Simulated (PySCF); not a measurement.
# One shape, several levels: C2H4AuCl (Au(C2H4)Cl)

Aim: a comparison of 6 runs (HF/def2-SVP, B3LYP/def2-SVP, PBE0/def2-SVP, B3LYP/def2-SVPD, wB97X/def2-SVPD, MP2/def2-TZVP) of C2H4AuCl (Au(C2H4)Cl). 

The results are computed with PySCF 2.14.0.

## (1) Starting point

C2H4AuCl: 8 atoms, total charge 0, spin state singlet. As SMILES, `[Cl][Au]1<-[CH2]=[CH2]->1`. Geometry: a GFN2-xTB relaxation, a rough one for these elements and not checked as a minimum. This is one conformer, not always the lowest.

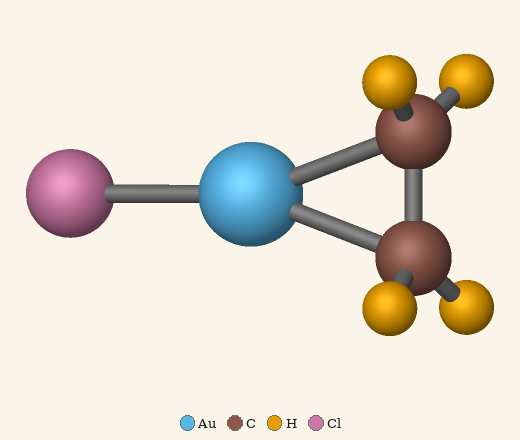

The structure, seen from a chosen angle (gold blue, carbon brown, hydrogen amber, chlorine pink).

## (2) Energy and forces at HF/def2-SVP (core potential) (run 1)

Contents of job.py:

```python
# Au(C2H4)Cl
from pyscf import gto

mol = gto.M(
    atom=[
    ('Au', (0.000380, 0.002060, -1.316950)),
    ('C', (-0.620530, 0.296820, 0.690120)),
    ('C', (0.619710, -0.299300, 0.689600)),
    ('H', (-0.721080, 1.355590, 0.872370)),
    ('H', (-1.510420, -0.286510, 0.869290)),
    ('H', (0.720080, -1.358750, 0.867710)),
    ('H', (1.509470, 0.283480, 0.870790)),
    ('Cl', (0.002400, 0.006620, -3.542920)),
],
    max_memory=1860,
    ecp={'Au': 'def2-svp'},
    basis='def2-svp',
    verbose=4,
)

myscf = mol.RHF()
myscf.conv_tol = 1e-10
myscf.kernel()
if not myscf.converged:
    myscf = myscf.newton().run(myscf.mo_coeff, myscf.mo_occ)

e_tot = myscf.e_tot
print('Final energy', e_tot)
grad = myscf.nuc_grad_method().kernel()
dip = myscf.dip_moment()
pop, q = myscf.mulliken_pop()
```

On the command line:

```
$ OMP_NUM_THREADS=1 python job.py
```

Standard output:

```text
PySCF version 2.14.0

[... 66 lines left out ...]
converged SCF energy = -672.167047794042
Final energy -672.1670477940418
[... 11 lines left out ...]
Dipole moment(X, Y, Z, Debye): -0.00422, -0.01279,  6.66027
[... 107 lines left out ...]
charge of    7Cl =     -0.42817
```

It took 13 s on 1 thread of Intel Xeon Platinum 8375C at 2.90GHz (Ice Lake), shared host; peak memory 0.21 GiB.

## (3) Energy and gradient at B3LYP/def2-SVP (core potential) (run 2)

Contents of job.py:

```python
import pyscf.grad
from pyscf import gto, dft

mol = gto.M(
    atom='''
Au     0.000380     0.002060    -1.316950
C     -0.620530     0.296820     0.690120
C      0.619710    -0.299300     0.689600
H     -0.721080     1.355590     0.872370
H     -1.510420    -0.286510     0.869290
H      0.720080    -1.358750     0.867710
H      1.509470     0.283480     0.870790
Cl     0.002400     0.006620    -3.542920
''',
    verbose=4,
    basis='def2-svp',
    spin=0,
    max_memory=1860,
    ecp={'Au': 'def2-svp'},
)

mf = dft.RKS(mol, xc='b3lyp')
mf.conv_tol = 1e-10
mf.grids.level = 5
mf.kernel()
if not mf.converged:
    mf = mf.newton().run(mf.mo_coeff, mf.mo_occ)

e_final = mf.e_tot
print(f'total energy: {e_final:.8f} hartree')
grad = mf.Gradients().kernel()
dip = mf.dip_moment()
pop, q = mf.mulliken_pop()
```

On the command line:

```
$ OMP_NUM_THREADS=1 python job.py
```

Standard output:

```text
PySCF version 2.14.0

[... 80 lines left out ...]
converged SCF energy = -674.444398684761
total energy: -674.44439868 hartree
[... 12 lines left out ...]
Dipole moment(X, Y, Z, Debye): -0.00305, -0.00980,  5.24094
[... 107 lines left out ...]
charge of    7Cl =     -0.26476
```

Run time: 32 s. Hardware: 1 thread of Intel Xeon Platinum 8375C at 2.90GHz (Ice Lake), shared host; peak memory 0.97 GiB.

Runs 3 to 5 aren't shown in full; the table further down has their settings and results.

## (4) Energy and forces at MP2/def2-TZVP (core potential) (run 6)

Contents of mol.xyz:

```xyz
8
C2H4AuCl
Au     0.000380     0.002060    -1.316950
C     -0.620530     0.296820     0.690120
C      0.619710    -0.299300     0.689600
H     -0.721080     1.355590     0.872370
H     -1.510420    -0.286510     0.869290
H      0.720080    -1.358750     0.867710
H      1.509470     0.283480     0.870790
Cl     0.002400     0.006620    -3.542920
```

Contents of job.py:

```python
import pyscf.grad
from pyscf import gto, scf, mp

mol = gto.Mole()
mol.atom = 'mol.xyz'
mol.verbose = 3
mol.ecp = {'Au': 'def2-svp'}
mol.max_memory = 1860
mol.charge = 0
mol.basis = 'def2-tzvp'
mol.build()

myscf = scf.RHF(mol)
myscf.conv_tol = 1e-10
myscf.kernel()
if not myscf.converged:
    myscf = myscf.newton().run(myscf.mo_coeff, myscf.mo_occ)

pt = mp.MP2(myscf, frozen=7).run()
energy = pt.e_tot
print('E(%s) = %.9f' % ('MP2', energy))
grad = pt.Gradients().kernel()
myscf.analyze()
```

On the command line:

```
$ OMP_NUM_THREADS=1 python job.py
```

Standard output:

```text
converged SCF energy = -672.424440361015
[... 34 lines left out ...]
MO #23  energy= -0.442095043412636 occ= 2
[... 27 lines left out ...]
MO #51  energy= 0.585795444417037  occ= 0
[... 27 lines left out ...]
MO #79  energy= 1.66298437141771   occ= 0
[... 27 lines left out ...]
MO #107 energy= 2.47376404654587   occ= 0
[... 27 lines left out ...]
MO #135 energy= 3.57048117238166   occ= 0
[... 27 lines left out ...]
MO #163 energy= 205.479764863205   occ= 0
[... 9 lines left out ...]
Dipole moment(X, Y, Z, Debye): -0.00444, -0.01322,  6.87639
```

It took 2.2 min on 1 thread of Intel Xeon Platinum 8375C at 2.90GHz (Ice Lake), shared host; peak memory 1.9 GiB.

## (5) The series

| run | level | integration grid | frozen core orbitals | energy (Eh) | dipole moment (D) of the reference | HOMO energy (eV) | LUMO energy (eV) | wall time |
| --- | --- | --- | --- | --- | --- | --- | --- | --- |
| 1 | HF/def2-SVP (core potential) | – | – | -672.167048 | 6.66 | -10.34 | 1.66 | 13 s |
| 2 | B3LYP/def2-SVP (core potential) | 5 | – | -674.444399 | 5.24 | -7.12 | -1.84 | 32 s |
| 3 | PBE0/def2-SVP (core potential) | 5 | – | -674.130307 | 5.42 | -7.43 | -1.69 | 41 s |
| 4 | B3LYP/def2-SVPD (core potential) | 5 | – | -674.459052 | 5.77 | -7.38 | -2.04 | 69 s |
| 5 | wB97X/def2-SVPD (core potential) | 5 | – | -674.397369 | 6.14 | -9.96 | 0.17 | 1.7 min |
| 6 | MP2/def2-TZVP (core potential) | – | 7 | -673.406396 | 6.88 | -10.49 | 1.49 | 2.2 min |

## (6) What came out

```
                                          quantity          value
                               run 6: total energy  -673.40640 Eh
       run 6: dipole moment (Hartree–Fock density)         6.88 D
        run 6: HOMO energy (Hartree–Fock orbitals)      -10.49 eV
        run 6: LUMO energy (Hartree–Fock orbitals)        1.49 eV
      run 6: HOMO–LUMO gap (Hartree–Fock orbitals)       11.98 eV
run 6: correlation energy (7 core orbitals frozen)     -982.0 mEh
                   run 6: largest force on an atom     0.744 eV/Å
```

What this shows: Over runs 1, 2, 3, 4, 5 the dipole moment (its size) runs from 5.24 D (B3LYP/def2-SVP) to 6.66 D (HF/def2-SVP). Over runs 1, 2, 3, 4, 5 the HOMO–LUMO gap runs from 5.28 eV (B3LYP/def2-SVP) to 12.00 eV (HF/def2-SVP). Exact exchange widens orbital gaps. Totals of different functionals can't be ranked against each other. All runs together took 6.5 min, the longest 2.2 min.
